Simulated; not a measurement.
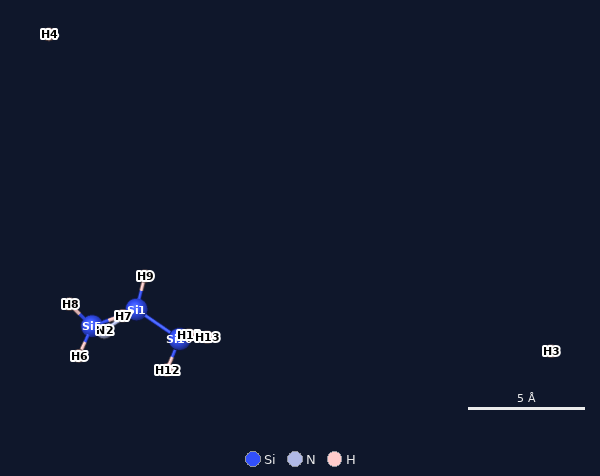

**Figure 1.** The input geometry (ball-and-stick view, seen at a tilt; atoms are numbered from 1 in the order of the input). Bond lengths as drawn: H–Si 1.46 to 1.62 Å, N–Si 1.49 to 1.66 Å and Si–Si 2.36 to 2.41 Å.

**Si3NH9: molecular dynamics (part 1 of 5)**

- system: Si3NH9
- method: RKS PBE-D4/6-31G*

It belongs to a series of runs on one base structure; here: dynamics from the last frame of an earlier run. Figures and captions count atoms from 1; the log counts them from 0 in places.

Output
```
Engine: dft, aarch64-unknown-linux-gnu
Functional definition: PBE
  parameter kappa = 0.804
  parameter beta = 0.06672455060314922
  exchange = pbe_x(kappa = kappa, mu = beta*pi^2/3)
  correlation = pbe_c(beta = beta)
1202 factors; their error is unknown
mean field evaluation 1: about -25216.1685 eV, gradient 8.1e1 eV
mean field evaluation 2: about -25081.7918 eV, gradient 1.8e2 eV
mean field evaluation 4: about -25228.6625 eV, gradient 2.3e1 eV
mean field evaluation 8: about -25229.1751 eV, gradient 1.9e1 eV
mean field evaluation 16: about -25242.5625 eV, gradient 4.2e0 eV
mean field evaluation 32: about -25229.8024 eV, gradient 3.8e1 eV
mean field evaluation 64: about -25242.5483 eV, gradient 1.9e-5 eV
mean field -25242.54827367 eV, -927.6465390438 hartree, gradient 8.5e-6 eV, S^2 0.000000; 6 other end points of the search recorded, 0 dependent functions left out
the calculation of the forces begins
reference -25242.54834794 eV, -927.6465417729 hartree; 29, 29 occupied and 61, 61 virtual orbitals, 1202 factors
md step     0: t =     0.00 fs  T =  1500.0 K  F+E_penalty+E_count = -25242.83572086 eV  E_kin = 2.132790 eV  conserved = -25240.70293087 eV  (264 SCF iters)
these checks for a lower state are left out or cut short: starts, cluster_reference, orbital_swaps, neighbouring_geometries, increment
1202 factors; their error is unknown
mean field -25242.64961048 eV, -927.6502631029 hartree, gradient 1.1e-5 eV, S^2 0.000000; 0 other end points of the search recorded, 0 dependent functions left out
the calculation of the forces begins
reference -25242.64968479 eV, -927.6502658337 hartree; 29, 29 occupied and 61, 61 virtual orbitals, 1202 factors
md step     1: t =     1.00 fs  T =  1570.1 K  F+E_penalty+E_count = -25242.93738780 eV  E_kin = 2.232415 eV  conserved = -25240.70496976 eV  (35 SCF iters, 5 dispersion substeps)
[... from here on the SCF iterations and repeated set-up lines of each step are left out, up to the last step ...]
md step     2: t =     2.00 fs  T =  1629.7 K  F+E_penalty+E_count = -25243.02236818 eV  E_kin = 2.317168 eV  conserved = -25240.70517352 eV  (35 SCF iters, 5 dispersion substeps)
md step     3: t =     3.00 fs  T =  1678.4 K  F+E_penalty+E_count = -25243.09080186 eV  E_kin = 2.386493 eV  conserved = -25240.70421770 eV  (35 SCF iters, 5 dispersion substeps)
md step     4: t =     4.00 fs  T =  1728.3 K  F+E_penalty+E_count = -25243.16026557 eV  E_kin = 2.457435 eV  conserved = -25240.70261488 eV  (35 SCF iters, 5 dispersion substeps)
md step     5: t =     5.00 fs  T =  1792.5 K  F+E_penalty+E_count = -25243.25184846 eV  E_kin = 2.548667 eV  conserved = -25240.70276051 eV  (36 SCF iters, 5 dispersion substeps)
md step     6: t =     6.00 fs  T =  1861.7 K  F+E_penalty+E_count = -25243.35439474 eV  E_kin = 2.647142 eV  conserved = -25240.70651650 eV  (36 SCF iters, 5 dispersion substeps)
md step     7: t =     7.00 fs  T =  1894.4 K  F+E_penalty+E_count = -25243.40460871 eV  E_kin = 2.693594 eV  conserved = -25240.70982778 eV  (36 SCF iters, 5 dispersion substeps)
md step     8: t =     8.00 fs  T =  1852.4 K  F+E_penalty+E_count = -25243.34421829 eV  E_kin = 2.633839 eV  conserved = -25240.70860582 eV  (36 SCF iters, 5 dispersion substeps)
md step     9: t =     9.00 fs  T =  1739.5 K  F+E_penalty+E_count = -25243.17978038 eV  E_kin = 2.473281 eV  conserved = -25240.70404645 eV  (37 SCF iters, 5 dispersion substeps)
md step    10: t =    10.00 fs  T =  1595.7 K  F+E_penalty+E_count = -25242.97126766 eV  E_kin = 2.268904 eV  conserved = -25240.69920438 eV  (37 SCF iters, 5 dispersion substeps)
md step    11: t =    11.00 fs  T =  1469.3 K  F+E_penalty+E_count = -25242.78868128 eV  E_kin = 2.089144 eV  conserved = -25240.69570023 eV  (37 SCF iters, 5 dispersion substeps)
md step    12: t =    12.00 fs  T =  1397.0 K  F+E_penalty+E_count = -25242.68476955 eV  E_kin = 1.986304 eV  conserved = -25240.69399987 eV  (37 SCF iters, 5 dispersion substeps)
md step    13: t =    13.00 fs  T =  1396.1 K  F+E_penalty+E_count = -25242.68473389 eV  E_kin = 1.985103 eV  conserved = -25240.69457680 eV  (36 SCF iters, 5 dispersion substeps)
md step    14: t =    14.00 fs  T =  1459.1 K  F+E_penalty+E_count = -25242.77824447 eV  E_kin = 2.074692 eV  conserved = -25240.69792165 eV  (36 SCF iters, 5 dispersion substeps)
md step    15: t =    15.00 fs  T =  1550.2 K  F+E_penalty+E_count = -25242.91378133 eV  E_kin = 2.204216 eV  conserved = -25240.70333758 eV  (36 SCF iters, 5 dispersion substeps)
md step    16: t =    16.00 fs  T =  1615.5 K  F+E_penalty+E_count = -25243.01191433 eV  E_kin = 2.297064 eV  conserved = -25240.70797830 eV  (36 SCF iters, 5 dispersion substeps)
md step    17: t =    17.00 fs  T =  1612.9 K  F+E_penalty+E_count = -25243.00904261 eV  E_kin = 2.293265 eV  conserved = -25240.70821570 eV  (36 SCF iters, 5 dispersion substeps)
md step    18: t =    18.00 fs  T =  1545.2 K  F+E_penalty+E_count = -25242.90884273 eV  E_kin = 2.197110 eV  conserved = -25240.70346287 eV  (37 SCF iters, 5 dispersion substeps)
md step    19: t =    19.00 fs  T =  1463.9 K  F+E_penalty+E_count = -25242.78814139 eV  E_kin = 2.081468 eV  conserved = -25240.69771552 eV  (37 SCF iters, 5 dispersion substeps)
md step    20: t =    20.00 fs  T =  1428.5 K  F+E_penalty+E_count = -25242.73697865 eV  E_kin = 2.031063 eV  conserved = -25240.69630308 eV  (36 SCF iters, 5 dispersion substeps)
md step    21: t =    21.00 fs  T =  1453.2 K  F+E_penalty+E_count = -25242.77791516 eV  E_kin = 2.066257 eV  conserved = -25240.70140986 eV  (36 SCF iters, 5 dispersion substeps)
md step    22: t =    22.00 fs  T =  1488.9 K  F+E_penalty+E_count = -25242.83592267 eV  E_kin = 2.117043 eV  conserved = -25240.70799391 eV  (35 SCF iters, 5 dispersion substeps)
md step    23: t =    23.00 fs  T =  1469.7 K  F+E_penalty+E_count = -25242.81052787 eV  E_kin = 2.089753 eV  conserved = -25240.70925119 eV  (36 SCF iters, 5 dispersion substeps)
md step    24: t =    24.00 fs  T =  1375.7 K  F+E_penalty+E_count = -25242.67337708 eV  E_kin = 1.956056 eV  conserved = -25240.70519328 eV  (36 SCF iters, 5 dispersion substeps)
md step    25: t =    25.00 fs  T =  1240.6 K  F+E_penalty+E_count = -25242.47632200 eV  E_kin = 1.763894 eV  conserved = -25240.69977581 eV  (36 SCF iters, 5 dispersion substeps)
md step    26: t =    26.00 fs  T =  1117.4 K  F+E_penalty+E_count = -25242.29759664 eV  E_kin = 1.588823 eV  conserved = -25240.69570408 eV  (35 SCF iters, 5 dispersion substeps)
md step    27: t =    27.00 fs  T =  1049.1 K  F+E_penalty+E_count = -25242.19886152 eV  E_kin = 1.491702 eV  conserved = -25240.69378236 eV  (35 SCF iters, 5 dispersion substeps)
md step    28: t =    28.00 fs  T =  1056.3 K  F+E_penalty+E_count = -25242.20950624 eV  E_kin = 1.501848 eV  conserved = -25240.69407155 eV  (36 SCF iters, 5 dispersion substeps)
md step    29: t =    29.00 fs  T =  1135.2 K  F+E_penalty+E_count = -25242.32425468 eV  E_kin = 1.614039 eV  conserved = -25240.69650024 eV  (36 SCF iters, 5 dispersion substeps)
md step    30: t =    30.00 fs  T =  1259.1 K  F+E_penalty+E_count = -25242.50471695 eV  E_kin = 1.790260 eV  conserved = -25240.70068343 eV  (36 SCF iters, 5 dispersion substeps)
md step    31: t =    31.00 fs  T =  1384.4 K  F+E_penalty+E_count = -25242.68742622 eV  E_kin = 1.968413 eV  conserved = -25240.70523481 eV  (34 SCF iters, 5 dispersion substeps)
md step    32: t =    32.00 fs  T =  1467.7 K  F+E_penalty+E_count = -25242.80799500 eV  E_kin = 2.086879 eV  conserved = -25240.70736433 eV  (35 SCF iters, 5 dispersion substeps)
md step    33: t =    33.00 fs  T =  1494.7 K  F+E_penalty+E_count = -25242.84372237 eV  E_kin = 2.125272 eV  conserved = -25240.70473714 eV  (35 SCF iters, 5 dispersion substeps)
md step    34: t =    34.00 fs  T =  1498.8 K  F+E_penalty+E_count = -25242.84386738 eV  E_kin = 2.131047 eV  conserved = -25240.69914920 eV  (35 SCF iters, 5 dispersion substeps)
md step    35: t =    35.00 fs  T =  1540.7 K  F+E_penalty+E_count = -25242.89963336 eV  E_kin = 2.190592 eV  conserved = -25240.69541129 eV  (35 SCF iters, 5 dispersion substeps)
md step    36: t =    36.00 fs  T =  1659.5 K  F+E_penalty+E_count = -25243.07037189 eV  E_kin = 2.359547 eV  conserved = -25240.69722268 eV  (35 SCF iters, 5 dispersion substeps)
md step    37: t =    37.00 fs  T =  1834.2 K  F+E_penalty+E_count = -25243.32618938 eV  E_kin = 2.608013 eV  conserved = -25240.70454949 eV  (36 SCF iters, 5 dispersion substeps)
md step    38: t =    38.00 fs  T =  1990.3 K  F+E_penalty+E_count = -25243.55463132 eV  E_kin = 2.829906 eV  conserved = -25240.71095028 eV  (36 SCF iters, 5 dispersion substeps)
md step    39: t =    39.00 fs  T =  2059.9 K  F+E_penalty+E_count = -25243.65407502 eV  E_kin = 2.928887 eV  conserved = -25240.71107180 eV  (36 SCF iters, 5 dispersion substeps)
md step    40: t =    40.00 fs  T =  2033.5 K  F+E_penalty+E_count = -25243.61270436 eV  E_kin = 2.891400 eV  conserved = -25240.70662953 eV  (36 SCF iters, 5 dispersion substeps)
md step    41: t =    41.00 fs  T =  1950.9 K  F+E_penalty+E_count = -25243.49101056 eV  E_kin = 2.773903 eV  conserved = -25240.70168791 eV  (35 SCF iters, 5 dispersion substeps)
md step    42: t =    42.00 fs  T =  1862.8 K  F+E_penalty+E_count = -25243.36348483 eV  E_kin = 2.648669 eV  conserved = -25240.69851727 eV  (35 SCF iters, 5 dispersion substeps)
md step    43: t =    43.00 fs  T =  1804.9 K  F+E_penalty+E_count = -25243.28125529 eV  E_kin = 2.566367 eV  conserved = -25240.69761341 eV  (35 SCF iters, 5 dispersion substeps)
md step    44: t =    44.00 fs  T =  1789.4 K  F+E_penalty+E_count = -25243.26136874 eV  E_kin = 2.544220 eV  conserved = -25240.69880561 eV  (35 SCF iters, 5 dispersion substeps)
md step    45: t =    45.00 fs  T =  1805.6 K  F+E_penalty+E_count = -25243.28847628 eV  E_kin = 2.567337 eV  conserved = -25240.70162245 eV  (35 SCF iters, 5 dispersion substeps)
md step    46: t =    46.00 fs  T =  1826.1 K  F+E_penalty+E_count = -25243.32247076 eV  E_kin = 2.596521 eV  conserved = -25240.70513578 eV  (35 SCF iters, 5 dispersion substeps)
md step    47: t =    47.00 fs  T =  1817.4 K  F+E_penalty+E_count = -25243.31398018 eV  E_kin = 2.584018 eV  conserved = -25240.70772874 eV  (35 SCF iters, 5 dispersion substeps)
md step    48: t =    48.00 fs  T =  1758.1 K  F+E_penalty+E_count = -25243.23075886 eV  E_kin = 2.499772 eV  conserved = -25240.70724900 eV  (35 SCF iters, 5 dispersion substeps)
md step    49: t =    49.00 fs  T =  1661.6 K  F+E_penalty+E_count = -25243.09022213 eV  E_kin = 2.362508 eV  conserved = -25240.70244688 eV  (35 SCF iters, 5 dispersion substeps)
md step    50: t =    50.00 fs  T =  1584.0 K  F+E_penalty+E_count = -25242.97442964 eV  E_kin = 2.252271 eV  conserved = -25240.69538207 eV  (38 SCF iters, 5 dispersion substeps)
md step    51: t =    51.00 fs  T =  1599.3 K  F+E_penalty+E_count = -25242.99408808 eV  E_kin = 2.274006 eV  conserved = -25240.69178753 eV  (39 SCF iters, 5 dispersion substeps)
md step    52: t =    52.00 fs  T =  1739.8 K  F+E_penalty+E_count = -25243.20066659 eV  E_kin = 2.473792 eV  conserved = -25240.69694156 eV  (39 SCF iters, 5 dispersion substeps)
md step    53: t =    53.00 fs  T =  1951.2 K  F+E_penalty+E_count = -25243.51410121 eV  E_kin = 2.774325 eV  conserved = -25240.70793479 eV  (38 SCF iters, 5 dispersion substeps)
md step    54: t =    54.00 fs  T =  2122.6 K  F+E_penalty+E_count = -25243.76775807 eV  E_kin = 3.018085 eV  conserved = -25240.71553903 eV  (38 SCF iters, 5 dispersion substeps)
md step    55: t =    55.00 fs  T =  2171.5 K  F+E_penalty+E_count = -25243.83978453 eV  E_kin = 3.087614 eV  conserved = -25240.71535941 eV  (35 SCF iters, 5 dispersion substeps)
md step    56: t =    56.00 fs  T =  2090.9 K  F+E_penalty+E_count = -25243.72255466 eV  E_kin = 2.972987 eV  conserved = -25240.70981965 eV  (34 SCF iters, 5 dispersion substeps)
md step    57: t =    57.00 fs  T =  1932.7 K  F+E_penalty+E_count = -25243.49363090 eV  E_kin = 2.748012 eV  conserved = -25240.70286049 eV  (34 SCF iters, 5 dispersion substeps)
md step    58: t =    58.00 fs  T =  1768.2 K  F+E_penalty+E_count = -25243.25697905 eV  E_kin = 2.514141 eV  conserved = -25240.69714069 eV  (35 SCF iters, 5 dispersion substeps)
md step    59: t =    59.00 fs  T =  1657.8 K  F+E_penalty+E_count = -25243.09976558 eV  E_kin = 2.357203 eV  conserved = -25240.69403688 eV  (34 SCF iters, 5 dispersion substeps)
md step    60: t =    60.00 fs  T =  1634.3 K  F+E_penalty+E_count = -25243.06918725 eV  E_kin = 2.323787 eV  conserved = -25240.69408638 eV  (34 SCF iters, 5 dispersion substeps)
md step    61: t =    61.00 fs  T =  1696.8 K  F+E_penalty+E_count = -25243.16386218 eV  E_kin = 2.412607 eV  conserved = -25240.69705434 eV  (34 SCF iters, 5 dispersion substeps)
md step    62: t =    62.00 fs  T =  1813.5 K  F+E_penalty+E_count = -25243.33772396 eV  E_kin = 2.578505 eV  conserved = -25240.70188625 eV  (34 SCF iters, 5 dispersion substeps)
md step    63: t =    63.00 fs  T =  1934.0 K  F+E_penalty+E_count = -25243.51723375 eV  E_kin = 2.749835 eV  conserved = -25240.70658863 eV  (34 SCF iters, 5 dispersion substeps)
md step    64: t =    64.00 fs  T =  2011.7 K  F+E_penalty+E_count = -25243.63340894 eV  E_kin = 2.860316 eV  conserved = -25240.70843468 eV  (34 SCF iters, 5 dispersion substeps)
md step    65: t =    65.00 fs  T =  2031.5 K  F+E_penalty+E_count = -25243.66297209 eV  E_kin = 2.888494 eV  conserved = -25240.70565607 eV  (36 SCF iters, 5 dispersion substeps)
md step    66: t =    66.00 fs  T =  2024.1 K  F+E_penalty+E_count = -25243.65154292 eV  E_kin = 2.878021 eV  conserved = -25240.70028868 eV  (36 SCF iters, 5 dispersion substeps)
md step    67: t =    67.00 fs  T =  2042.4 K  F+E_penalty+E_count = -25243.67990690 eV  E_kin = 2.904017 eV  conserved = -25240.69799785 eV  (36 SCF iters, 5 dispersion substeps)
md step    68: t =    68.00 fs  T =  2106.9 K  F+E_penalty+E_count = -25243.78089499 eV  E_kin = 2.995785 eV  conserved = -25240.70220999 eV  (34 SCF iters, 5 dispersion substeps)
md step    69: t =    69.00 fs  T =  2176.1 K  F+E_penalty+E_count = -25243.89150489 eV  E_kin = 3.094084 eV  conserved = -25240.70906571 eV  (35 SCF iters, 5 dispersion substeps)
md step    70: t =    70.00 fs  T =  2181.7 K  F+E_penalty+E_count = -25243.90819708 eV  E_kin = 3.102138 eV  conserved = -25240.71183456 eV  (35 SCF iters, 5 dispersion substeps)
md step    71: t =    71.00 fs  T =  2092.2 K  F+E_penalty+E_count = -25243.78391081 eV  E_kin = 2.974782 eV  conserved = -25240.70883222 eV  (35 SCF iters, 5 dispersion substeps)
md step    72: t =    72.00 fs  T =  1932.8 K  F+E_penalty+E_count = -25243.55765376 eV  E_kin = 2.748107 eV  conserved = -25240.70326341 eV  (35 SCF iters, 5 dispersion substeps)
md step    73: t =    73.00 fs  T =  1758.7 K  F+E_penalty+E_count = -25243.31112421 eV  E_kin = 2.500611 eV  conserved = -25240.69854420 eV  (37 SCF iters, 5 dispersion substeps)
md step    74: t =    74.00 fs  T =  1619.0 K  F+E_penalty+E_count = -25243.11543610 eV  E_kin = 2.302007 eV  conserved = -25240.69612943 eV  (37 SCF iters, 5 dispersion substeps)
md step    75: t =    75.00 fs  T =  1539.2 K  F+E_penalty+E_count = -25243.00703621 eV  E_kin = 2.188563 eV  conserved = -25240.69610974 eV  (36 SCF iters, 5 dispersion substeps)
md step    76: t =    76.00 fs  T =  1519.7 K  F+E_penalty+E_count = -25242.98614868 eV  E_kin = 2.160765 eV  conserved = -25240.69805963 eV  (35 SCF iters, 5 dispersion substeps)
md step    77: t =    77.00 fs  T =  1539.6 K  F+E_penalty+E_count = -25243.02264147 eV  E_kin = 2.189064 eV  conserved = -25240.70124347 eV  (36 SCF iters, 5 dispersion substeps)
md step    78: t =    78.00 fs  T =  1565.9 K  F+E_penalty+E_count = -25243.06859357 eV  E_kin = 2.226438 eV  conserved = -25240.70468081 eV  (35 SCF iters, 5 dispersion substeps)
md step    79: t =    79.00 fs  T =  1564.7 K  F+E_penalty+E_count = -25243.07442712 eV  E_kin = 2.224841 eV  conserved = -25240.70686493 eV  (35 SCF iters, 5 dispersion substeps)
md step    80: t =    80.00 fs  T =  1518.4 K  F+E_penalty+E_count = -25243.01272661 eV  E_kin = 2.158997 eV  conserved = -25240.70577897 eV  (35 SCF iters, 5 dispersion substeps)
md step    81: t =    81.00 fs  T =  1444.9 K  F+E_penalty+E_count = -25242.90836506 eV  E_kin = 2.054511 eV  conserved = -25240.70082758 eV  (35 SCF iters, 5 dispersion substeps)
md step    82: t =    82.00 fs  T =  1399.5 K  F+E_penalty+E_count = -25242.84296957 eV  E_kin = 1.989930 eV  conserved = -25240.69511225 eV  (35 SCF iters, 5 dispersion substeps)
md step    83: t =    83.00 fs  T =  1440.7 K  F+E_penalty+E_count = -25242.90503418 eV  E_kin = 2.048453 eV  conserved = -25240.69373812 eV  (36 SCF iters, 5 dispersion substeps)
md step    84: t =    84.00 fs  T =  1580.6 K  F+E_penalty+E_count = -25243.11415591 eV  E_kin = 2.247414 eV  conserved = -25240.69863582 eV  (37 SCF iters, 5 dispersion substeps)
md step    85: t =    85.00 fs  T =  1768.8 K  F+E_penalty+E_count = -25243.39462749 eV  E_kin = 2.514950 eV  conserved = -25240.70565301 eV  (36 SCF iters, 5 dispersion substeps)
md step    86: t =    86.00 fs  T =  1932.2 K  F+E_penalty+E_count = -25243.63698275 eV  E_kin = 2.747363 eV  conserved = -25240.70889965 eV  (38 SCF iters, 5 dispersion substeps)
md step    87: t =    87.00 fs  T =  2032.1 K  F+E_penalty+E_count = -25243.78460987 eV  E_kin = 2.889298 eV  conserved = -25240.70719197 eV  (38 SCF iters, 5 dispersion substeps)
md step    88: t =    88.00 fs  T =  2079.5 K  F+E_penalty+E_count = -25243.85611945 eV  E_kin = 2.956689 eV  conserved = -25240.70335714 eV  (38 SCF iters, 5 dispersion substeps)
md step    89: t =    89.00 fs  T =  2111.3 K  F+E_penalty+E_count = -25243.90674467 eV  E_kin = 3.001963 eV  conserved = -25240.70029349 eV  (37 SCF iters, 5 dispersion substeps)
md step    90: t =    90.00 fs  T =  2159.5 K  F+E_penalty+E_count = -25243.98320383 eV  E_kin = 3.070515 eV  conserved = -25240.69928956 eV  (36 SCF iters, 5 dispersion substeps)
md step    91: t =    91.00 fs  T =  2235.3 K  F+E_penalty+E_count = -25244.10166805 eV  E_kin = 3.178342 eV  conserved = -25240.70038717 eV  (35 SCF iters, 5 dispersion substeps)
md step    92: t =    92.00 fs  T =  2328.1 K  F+E_penalty+E_count = -25244.24649512 eV  E_kin = 3.310163 eV  conserved = -25240.70306875 eV  (34 SCF iters, 5 dispersion substeps)
md step    93: t =    93.00 fs  T =  2410.4 K  F+E_penalty+E_count = -25244.37815620 eV  E_kin = 3.427183 eV  conserved = -25240.70650703 eV  (32 SCF iters, 5 dispersion substeps)
md step    94: t =    94.00 fs  T =  2448.2 K  F+E_penalty+E_count = -25244.44687195 eV  E_kin = 3.481014 eV  conserved = -25240.70937104 eV  (35 SCF iters, 5 dispersion substeps)
md step    95: t =    95.00 fs  T =  2416.2 K  F+E_penalty+E_count = -25244.41412808 eV  E_kin = 3.435451 eV  conserved = -25240.70959933 eV  (34 SCF iters, 5 dispersion substeps)
md step    96: t =    96.00 fs  T =  2318.5 K  F+E_penalty+E_count = -25244.28420013 eV  E_kin = 3.296639 eV  conserved = -25240.70569316 eV  (34 SCF iters, 5 dispersion substeps)
md step    97: t =    97.00 fs  T =  2200.6 K  F+E_penalty+E_count = -25244.12331622 eV  E_kin = 3.129007 eV  conserved = -25240.69975781 eV  (34 SCF iters, 5 dispersion substeps)
md step    98: t =    98.00 fs  T =  2124.2 K  F+E_penalty+E_count = -25244.02453159 eV  E_kin = 3.020380 eV  conserved = -25240.69704351 eV  (35 SCF iters, 5 dispersion substeps)
md step    99: t =    99.00 fs  T =  2118.2 K  F+E_penalty+E_count = -25244.03137621 eV  E_kin = 3.011852 eV  conserved = -25240.69971320 eV  (35 SCF iters, 5 dispersion substeps)
```

Cost: the PBE-D4/6-31G* dynamics run behind this (13 atoms in its input) needed 10 min of wall time on one thread of Arm Neoverse V1, with a peak memory of 0.18 GiB. Command: `dft run input.yaml --threads 1 --pin off --max-ram 2048MiB --backend cpu --events-out ev --progress --plain --runs-dir out`. The host was shared, and the program was a development build.
